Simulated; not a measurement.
Single-point calculation, with input and output: NaP$_{2}$

- system: NaP$_{2}$ (6 atoms in the cell)
- method: DFT, PBE, dispersion d3bj, plane waves, PAW, Ueff = 30 eV on P f

The structure was made by a generator, so it may or may not be a known phase.

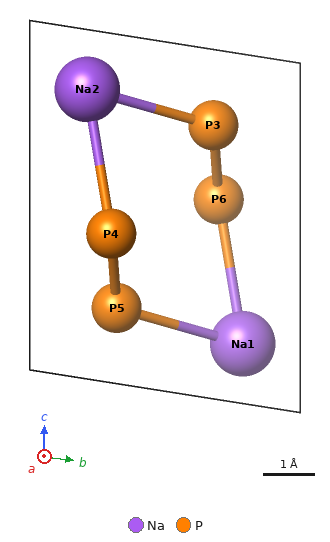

Fig. 1: The input geometry (ball-and-stick view of the cell of the calculation, along the a axis; atoms are numbered from 1 in the order of the input).

## The input
```yaml
crystal:
  lattice:
    - [3.2762221488, -0.0116398103, 0.0096474425]
    - [-1.4270790769, 5.4569688008, 0.0064565494]
    - [-0.3797829937, -1.0951528417, 6.8589148543]
  atoms:
    - { symbol: Na, position: [0.1305696513, 0.7869742573, 0.1711132282] }
    - { symbol: Na, position: [0.8694303487, 0.2130257427, 0.8288867718] }
    - { symbol: P, position: [0.608687287, 0.6785162768, 0.7832415039] }
    - { symbol: P, position: [0.9048542907, 0.3016435141, 0.4268541912] }
    - { symbol: P, position: [0.391312713, 0.3214837232, 0.2167584961] }
    - { symbol: P, position: [0.0951457093, 0.6983564859, 0.5731458088] }
basis:
  ecutwfc: 420
kpoints:
  mp_grid: { grid: [8, 6, 4] }
hamiltonian:
  xc: pbe
  dispersion: d3bj
  hubbard: { sites: [{ species: P, l: f, u_eff: 30.0 }] }
scf:
  occupations: { method: fixed }
  max_iter: 100
output:
  forces: true
  eigenvalues: true
  stress: true
```

Run on 4 threads of Arm Neoverse V1, 24 GiB of memory available, shared host.

Launch command:
```bash
dft run input.yaml --threads 4 --pin off --max-ram 8192MiB --backend cpu --events-out ev --progress --plain --runs-dir out
```

## What the program printed
```
Error: inconsistent input (hamiltonian.hubbard.sites[].l, hamiltonian.hubbard.sites[].shell): the file of P doesn't list 4f, and it can't be added: PBE doesn't bind the shell 4f of the free atom, whose level lies at +1.11 eV. Type an atom or ion with it (hamiltonian.pseudopotentials.projection_atoms), take another file or name another shell
```

## What the run reported

| quantity | value |
| --- | --- |
| outcome | refused by the program |
| space group (tolerance 0.01 Å) | P-1 (2) |

The input was spoiled on purpose: a U on a shell that isn't there (`hamiltonian.hubbard`). The program refused the input: “inconsistent input (hamiltonian.hubbard.sites[].l, hamiltonian.hubbard.sites[].shell): the file of P doesn't list 4f, and it can't be added: PBE doesn't bind the shell 4f of the free atom, whose level lies at +1.11 eV …”

Timing: the run behind this (6 atoms in its input) lasted 0.08 s of wall time on 4 threads of Arm Neoverse V1. The machine was shared, and the program was a development build.
